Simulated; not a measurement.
# One crystal, many levels of theory: WS2/WSe2 (heterobilayer)

Which level of theory is worth its cost for the gap of WS2/WSe2 (heterobilayer)?

Method: density functionals, hybrids and G0W0, plane waves, PAW.

### 1. Set-up

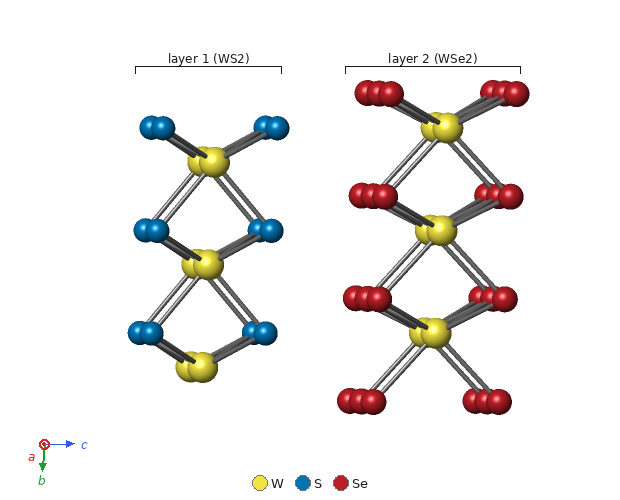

The cell as given, from the side, with the c axis across the page (tungsten yellow, sulfur blue, selenium red). 2×3×1 cells are drawn. Bonds to atoms that aren't drawn are left out. Some periodic images of atoms are drawn too.

The cell holds 6 atoms: 2 W, 2 S and 2 Se. Its edges and angles: a = 3.219 Å, b = 3.219 Å, c = 42.100 Å, α = 90.0°, β = 90.0°, γ = 120.0°. Regions: layer 1 (WS2), 3 atoms (1 W and 2 S); layer 2 (WSe2), 3 atoms (1 W and 2 Se). Vacuum lies along c.

The structure was relaxed with PBE-D3(BJ). At the settings of the band run the largest force is still 0.12 eV/Å. The runs that relaxed it are not among those shown. Spin-orbit coupling is left out unless a step names it. The default PAW set here is soft_2. Its files were made with PBE. The Coulomb interaction is cut off across the vacuum.

### 2. PBE on the 9×9×1 mesh

Levels along a band path, at the cheap level, show where the edges lie and whether the meshes to come will hold them.

This step: DFT, PBE, plane waves, PAW.

input.yaml reads:

```yaml
crystal:
  lattice:
    - [3.2186971181, 0.0, 0.0]
    - [-1.6093485591, 2.7874734714, 0.0]
    - [0.0, 0.0, 42.1]
  atoms:
    - { symbol: W, position: [0.3333333333, 0.6666666667, 0.424600387] }
    - { symbol: S, position: [0.6666666667, 0.3333333333, 0.4614592014] }
    - { symbol: S, position: [0.6666666667, 0.3333333333, 0.3876700967] }
    - { symbol: W, position: [0.6666666667, 0.3333333333, 0.571715632] }
    - { symbol: Se, position: [0.0, 0.0, 0.6123299033] }
    - { symbol: Se, position: [0.0, 0.0, 0.5311489158] }
  periodic: [true, true, false]
kpoints:
  mp_grid: { grid: [9, 9, 1] }
  band_path:
    path:
      - [0, 0, 0]
      - [0.5, 0, 0]
      - [0.3333333333333, 0.3333333333333, 0]
      - [0, 0, 0]
    npoints: 10
hamiltonian:
  xc: pbe
scf:
  occupations: { method: fermi_dirac, width: 0.02 }
  n_extra_bands: 6
output:
  eigenvalues: true
  forces: true
  stress: true
  write_density: true
  write_potential: true
  elf: true
  volumetric_format: npy
```

Launch:

```
$ dft run input.yaml --threads 3 --pin off --max-ram 92160MiB --backend cuda --events-out ev --progress --plain --runs-dir out --devices 1 --max-vram 13GiB  # rebuilt from the run's record
```

Numbers of over 12 decimals in the logs are rounded to 6 here.

The program printed:

```text
scf.n_extra_bands = 6 over 36 filled bands (N_el = 72.0): the run solves 42 bands
GPUs: using 1 of 1 available (devices: 1).
Engine: dft, x86_64-unknown-linux-gnu
Pseudopotentials: kind: paw
Pseudopotential: W, paw, valence charge 14, recommended cutoff 420 eV (normal), W.paw
Pseudopotential: S, paw, valence charge 6, recommended cutoff 420 eV (normal), S.paw
Pseudopotential: Se, paw, valence charge 16, recommended cutoff 420 eV (normal), Se.paw
Functional definition: PBE
  parameter kappa = 0.804
  parameter beta = 0.066725
  exchange = pbe_x(kappa = kappa, mu = beta*pi^2/3)
  correlation = pbe_c(beta = beta)
device memory: the entry about to start is reckoned to put 6.1 GiB on a device that reports 37.1 GiB free (of which the cap on the GPU budget leaves the run 13.0 GiB)
GPU FFT provider: cuFFT
GPU libraries: cuBLAS 13.8.2, cuFFT 12.4.0, cuSOLVER 12.3.4
Crystal: 6 atoms, lattice volume = 377.723 Å³
Basis set: ecut = 420 eV, 7497 PW (Γ), exchange–correlation on 48×48×576 points (8 copies of the dense FFT grid, shifted against one another)
Bands: 42, of which v1, the nominal top of the filled ones, is band 36 counted from 1 (35 counted from 0)
Symmetry: 6 space group operations
Space group: P3m1 (ITA 156), of the structure as read, at distance tolerance 7.2e-5 Å
k-points: 12 of 81 (time reversal used)
Non-local potential: W, projectors of the file, l = 0: 3, l = 1: 2, l = 2: 2, l = 3: 1
Non-local potential: S, projectors of the file, l = 0: 2, l = 1: 2, l = 2: 2
Non-local potential: Se, projectors of the file, l = 0: 2, l = 1: 2, l = 2: 3, l = 3: 1
PAW form: soft (Blöchl's): semilocal exchange-correlation on the pseudo side does not see the compensation charge
PAW one-centre angular grid: W, 590 points (default); XC on 64 Gauss nodes
PAW one-centre angular grid: S, 110 points (default); XC on 64 Gauss nodes
PAW one-centre angular grid: Se, 590 points (default); XC on 64 Gauss nodes
Initial density: superposition of atomic densities (neutral atoms: chi_scale 0, normalization atom), corrected by the library's trained network
Initial wavefunctions: pseudopotential atomic-orbital guess
GPU buffer pool allocated for 165888 grid points (all kernels)
GPU transforms: local potential and band sums: pruned to the plane-wave sphere, on 24×24×288
Functional: x = pbe(κ = 0.804, μ = 0.219515), c = pbe(β = 0.066725)
SCF iter   1: F=—  HF=-33515.912907 eV  |F-HF|=—  |Δ(HF+E_count)|=         —  Δρ=2.83e-3  dr2=5.25e-2  ethr=1.77e-3  ⟨swp⟩=13.9  Hψ=3064  notcnv=0
preconditioner: auto → Resta (q_TF=auto, 2.070 Å⁻¹)  ε∞=3.0  [insulator: Δε(μ)=1.035 eV  Ē_g=8.171 eV  σ=0.020 eV  W_gap=1.00  n_scr=26 (ndim 8)  ℏωp=11.5 eV  f_vac=0.691  D(μ)=0.00/eV (n_scr^D=0)  ε∞_Penn≈3.0  vacuum switching on, ρ_ref=4.8e-3 e/Å³]
SCF iter   2: F=—  HF=-33515.924342 eV  |F-HF|=—  |Δ(HF+E_count)|=   1.14e-2  Δρ=1.87e-3  dr2=6.27e-2  ethr=7.29e-5  ⟨swp⟩=4.1  Hψ=1267  notcnv=0  defer=16
SCF iter   3: F=—  HF=-33515.921767 eV  |F-HF|=—  |Δ(HF+E_count)|=   2.57e-3  Δρ=1.10e-3  dr2=5.49e-3  ethr=7.29e-5  ⟨swp⟩=3.2  Hψ=820  notcnv=0  defer=16
SCF iter   4: F=—  HF=-33515.924167 eV  |F-HF|=—  |Δ(HF+E_count)|=   2.40e-3  Δρ=5.04e-4  dr2=2.73e-3  ethr=7.63e-6  ⟨swp⟩=3.6  Hψ=989  notcnv=0  defer=16
SCF iter   5: F=—  HF=-33515.924019 eV  |F-HF|=—  |Δ(HF+E_count)|=   1.48e-4  Δρ=1.08e-4  dr2=5.19e-5  ethr=3.79e-6  ⟨swp⟩=2.8  Hψ=772  notcnv=0  defer=16
SCF iter   6: F=—  HF=-33515.924459 eV  |F-HF|=—  |Δ(HF+E_count)|=   4.40e-4  Δρ=5.82e-5  dr2=2.81e-5  ethr=7.21e-8  ⟨swp⟩=3.5  Hψ=1132  notcnv=0  defer=16
SCF iter   7: F=—  HF=-33515.924462 eV  |F-HF|=—  |Δ(HF+E_count)|=   2.07e-6  Δρ=2.18e-5  dr2=6.85e-6  ethr=3.91e-8  ⟨swp⟩=3.0  Hψ=820  notcnv=0  defer=16
SCF iter   8: F=—  HF=-33515.924462 eV  |F-HF|=—  |Δ(HF+E_count)|=   3.37e-7  Δρ=9.19e-6  dr2=6.59e-7  ethr=9.51e-9  ⟨swp⟩=3.2  Hψ=813  notcnv=0  defer=16
SCF iter   9: F=—  HF=-33515.924462 eV  |F-HF|=—  |Δ(HF+E_count)|=   1.57e-7  Δρ=6.67e-6  dr2=4.24e-7  ethr=9.15e-10  ⟨swp⟩=3.3  Hψ=1045  notcnv=0  defer=16
SCF iter  10: F=-33515.924462 eV  HF=-33515.924462 eV  |F-HF|=3.22e-8  |Δ(HF+E_count)|=   5.08e-8  Δρ=1.88e-6  dr2=2.37e-8  ethr=1.39e-10  ⟨swp⟩=24.8  Hψ=6100  notcnv=0
SCF 1 converged in 10 iterations: F = -33515.924462 eV  dr2 = 2.37e-8
[...]
device memory: the entry about to start is reckoned to put 4.1 GiB on a device that reports 40.9 GiB free (of which the cap on the GPU budget leaves the run 13.0 GiB)
NSCF: frozen V_eff on 31 k-points
WARN: The output density's exchange-correlation potential varies sharply where the density is thin. Do not read a vacuum level from v_tot or v_xc, or from such a field of the output density. On a cell that repeats whose density bears no net charge and no dipole along the vacuum's axis use v_es (v_loc + v_h of the components); under efield.dipole_correction with no amplitude use v_es + v_field, which holds any externa [...]
SCF converged after 10 iterations
Free energy (F): -33515.924462 eV
Harris-Foulkes:  -33515.924462 eV  (|F-HF|=3.22e-8)
Internal energy: -33515.924462 eV  (E = F + TS)
E sigma→0 (E₀):  -33515.924462 eV
Fermi energy:    -4.545848 eV
--- Per-component energies (eV) ---
  E_band       = -2279.214420
  E_kinetic    = 1356.209632
  E_local      = -360890.320902  (includes V_loc(G=0)·N_el)
  E_nonlocal   = -1132.661051
  E_hartree    = 179531.254548
  E_xc         = -938.880603
  E_vxc        = -852.067229  (∫ρ·V_xc dr)
  E_paw        = -22148.551841  (= ΣΔE_a)
  E_vpaw       = 177.177429  (= ΣTr[D̂ρ^β])
  E_aug_tail   = -0.001318  (compensation charges beyond the density's cutoff)
  E_ewald      = 170707.027073
  E_smearing   = -0.000000  (= −TS)
  E_closure    = -0.000000  (closes the sum)
  Σ components = -33515.924462   (vs F -33515.924462, Δ=0.00e0)
--- Forces (eV/Å), atoms counted from 1 ---
  atom   1  W     -0.00000000    -0.00000000    -0.08830372
  atom   2  S      0.00000000     0.00000000    -0.02901037
  atom   3  S      0.00000000     0.00000000    -0.12102966
  atom   4  W     -0.00000000    -0.00000000     0.08461650
  atom   5  Se     0.00000000    -0.00000000     0.12397924
  atom   6  Se     0.00000000     0.00000000     0.02973568
  max |Σ_I F_I| component: 1.23e-5 eV/Å
--- 2D stress c σ (N/m, compression-positive) ---
        4.345633      -0.000000       0.000000
       -0.000000       4.345633       0.000000
        0.000000       0.000000       0.000000
  P = ½ c Tr σ = 4.3456 N/m
--- Band table (eV; the first three rows and the last of 12) ---
  k-point 0: bands = [... 32 lower, -6.0511, -6.0511, -5.8587, -5.0497, -2.8998, -2.8998, -2.6970, -2.6970, ... 2 higher]
  k-point 1: bands = [... 32 lower, -6.3778, -6.1667, -5.8802, -5.3312, -3.0334, -2.9609, -2.8710, -2.5493, ... 2 higher]
  k-point 2: bands = [... 32 lower, -6.6625, -6.5376, -6.2761, -6.0108, -3.4473, -3.1579, -3.0287, -2.6434, ... 2 higher]
  k-point 11: bands = [... 32 lower, -7.8749, -7.6753, -5.6908, -5.0818, -4.0349, -3.1139, -2.5175, -2.3534, ... 2 higher]
```

The job ended after 10 s (1 × NVIDIA H100 80GB HBM3 (shared by 6 runs) with 3 threads of AMD EPYC 7R13 (Zen 3), shared host; peak memory 1.1 GiB).

The column dr2 measures how far the density is from self-consistency, as an energy; F and HF (Harris–Foulkes) agree once it is small.

This step gave:

| Quantity | Value |
| --- | --- |
| filled bands | 36 |
| gap | 1.015 eV |
| valence top at | Γ |
| conduction bottom at | K |
| least direct gap | 1.047 eV |
| cell height | 42.1 Å |
| thickness between outer atoms | 9.458 Å |
| ionisation potential (top face) | 4.959 eV |
| electron affinity (top face) | 3.944 eV |

The gap is indirect, with the least direct gap 0.03 eV higher.

### 3. PBE+SOC on the 9×9×1 mesh

Spin-orbit coupling can split or shift the edges; a non-collinear run measures by how much.

This step: DFT, PBE with spin-orbit coupling, plane waves, PAW.

input.yaml, the sections that differ from step 2:

```yaml
kpoints:
  mp_grid: { grid: [9, 9, 1] }
  band_path:
    path: [[0.0, 0.0, 0.0], [0.5, 0.0, 0.0], [0.3333333333, 0.3333333333, 0.0]]
    npoints: 1
scf:
  occupations: { method: fermi_dirac, width: 0.02 }
  n_extra_bands: 12
magnetization:
  noncollinear: true
  spin_orbit: true
output:
  eigenvalues: true
  forces: true
  stress: true
# crystal, hamiltonian: as in step 2
```

The program printed:

```text
[...]
GPUs: using 1 of 1 available (devices: 1).
[...]
non-collinear run that drives no moment, with spin-orbit: no starting moment large enough to seed its density (crystal.atoms[].spin), no starting occupations that ask for one, no magnetisation constraint and no magnetic field, so the semilocal B_xc is pinned to zero
[...]
GPU FFT provider: cuFFT
GPU libraries: cuBLAS 13.8.2, cuFFT 12.4.0, cuSOLVER 12.3.4
Crystal: 6 atoms, lattice volume = 377.723 Å³
Basis set: ecut = 420 eV, 7497 PW (Γ), exchange–correlation on 48×48×576 points (8 copies of the dense FFT grid, shifted against one another)
Bands: 84, of which v1, the nominal top of the filled ones, is band 72 counted from 1 (71 counted from 0)
Symmetry: 6 space group operations + 6 with time reversal
[...]
k-points: 12 of 81 (time reversal used)
[...]
atom   2  S      0.00000000    -0.00000000    -0.03065814
  atom   3  S      0.00000000     0.00000000    -0.11878522
  atom   4  W     -0.00000000    -0.00000000     0.08469183
  atom   5  Se     0.00000000     0.00000000     0.13167539
  atom   6  Se     0.00000000     0.00000000     0.02129423
  max |Σ_I F_I| component: 7.55e-6 eV/Å
--- 2D stress c σ (N/m, compression-positive) ---
        4.280154      -0.000000       0.000000
       -0.000000       4.280154       0.000000
        0.000000       0.000000       0.000000
  P = ½ c Tr σ = 4.2802 N/m
--- Band table (eV; the first three rows and the last of 12) ---
  k-point 0: bands = [... 68 lower, -5.7490, -5.7490, -5.0073, -5.0073, -2.9686, -2.9686, -2.9183, -2.9183, ... 8 higher]
  k-point 1: bands = [... 68 lower, -5.8325, -5.7900, -5.3168, -5.2706, -3.1667, -3.1153, -2.9313, -2.8899, ... 8 higher]
  k-point 2: bands = [... 68 lower, -6.2495, -6.2495, -5.9558, -5.9462, -3.4853, -3.4852, -3.1918, -3.1614, ... 8 higher]
  k-point 11: bands = [... 68 lower, -5.8967, -5.4599, -5.2822, -4.8591, -4.0572, -4.0352, -3.2142, -3.1238, ... 8 higher]
[key lines of the parts left out:]
SCF converged after 12 iterations
Magnetization: |M| = 0.0000 μB,  M = (+0.0000, +0.0000, +0.0000) μB
Free energy (F): -33565.459355 eV
Fermi energy:    -4.461013 eV
```

Elapsed: 6.5 s, on 1 × NVIDIA H100 80GB HBM3 (shared by 6 runs) with 3 threads; peak memory 1.2 GiB; 10 s of CPU time.

Numbers from this step:

| Item | Value |
| --- | --- |
| gap | 0.8020 eV |
| valence top at | K |
| conduction bottom at | K |
| least direct gap | 0.8020 eV |
| cell height | 42.1 Å |
| thickness between outer atoms | 9.458 Å |
| ionisation potential (top face) | 4.766 eV |
| electron affinity (top face) | 3.964 eV |

The gap stands −0.21 eV against PBE, and the valence top moves to (0.333, 0.333, 0.000).

### 4. HSE06 on the 9×9×1 mesh

HSE06 mixes in a quarter of exact exchange at short range. Exchange couples all pairs of k points, which makes a full band path dear, so levels are read on the mesh and at chosen points.

This step: DFT, HSE06, plane waves, PAW.

Changes to input.yaml since step 3:

```diff
@@ -19,12 +19,7 @@
 hamiltonian:
-  xc: pbe
+  xc: hse06
 scf:
-  occupations: { method: fermi_dirac, width: 0.02 }
-  n_extra_bands: 12
-magnetization:
-  noncollinear: true
-  spin_orbit: true
+  occupations: { method: fixed }
+  n_extra_bands: 6
 output:
   eigenvalues: true
-  forces: true
-  stress: true
```

The program printed:

```text
[...]
GPUs: using 1 of 1 available (devices: 1).
[...]
davidson cushion auto → on  (no smearing: the cushion is to keep the highest requested band from converging to the state above it; pin scf.eigensolver.cushion to override)
[...]
GPU FFT provider: cuFFT
GPU libraries: cuBLAS 13.8.2, cuFFT 12.4.0, cuSOLVER 12.3.4
Crystal: 6 atoms, lattice volume = 377.723 Å³
Basis set: ecut = 420 eV, 7497 PW (Γ)
[...]
k-point 0: bands = [... 32 lower, -6.5542, -6.5542, -6.3205, -5.4424, -2.6090, -2.6090, -2.4374, -2.4374, ... 2 higher]
  k-point 1: bands = [... 32 lower, -6.9209, -6.7230, -6.3587, -5.7569, -2.7926, -2.6810, -2.6338, -2.2257, ... 2 higher]
  k-point 2: bands = [... 32 lower, -7.3022, -7.1631, -6.8169, -6.5082, -3.2636, -2.9496, -2.8032, -2.3369, ... 2 higher]
  k-point 11: bands = [... 32 lower, -8.7072, -8.4238, -6.1049, -5.4549, -4.0013, -2.9634, -2.2317, -2.0009, ... 2 higher]
  the weakly bound empty levels are not read free of the cell's end (exact_exchange)
[key lines of the parts left out:]
Free energy (F): -33521.931336 eV
Fermi energy:    -5.442394 eV
```

Wall time 43 s (1 × NVIDIA H100 80GB HBM3 (shared by 6 runs) with 3 threads); peak memory 2.1 GiB.

Numbers from this step:

```yaml
gap: 1.441 eV
valence_top_at: Γ
conduction_bottom_at: K
least_direct_gap: 1.454 eV
ionisation_potential_top_face: 5.370 eV
electron_affinity_top_face: 3.929 eV
```

The gap stands +0.43 eV against PBE.

(Part 1 of 2 ends here.)

[Paths, hosts, dates, memory and timing lines, banners, echoed tables and standing remarks are left out of the program output.]

[Logs are printed without paths, hosts, clocks, repeated set-up lines and the standing remarks that a program may print on its own settings, such as how far it seeks lower states.]

[Runs of the session that timed out or met a known fault of the program may be left out.]

[Cells called generated may have been cut or substituted from an entry of the Crystallography Open Database or the Materials Project.]

[Hosts, paths, dates, database ids (printed as entryN), source tags and the programs' standing remarks are cut or masked in the printed files.]
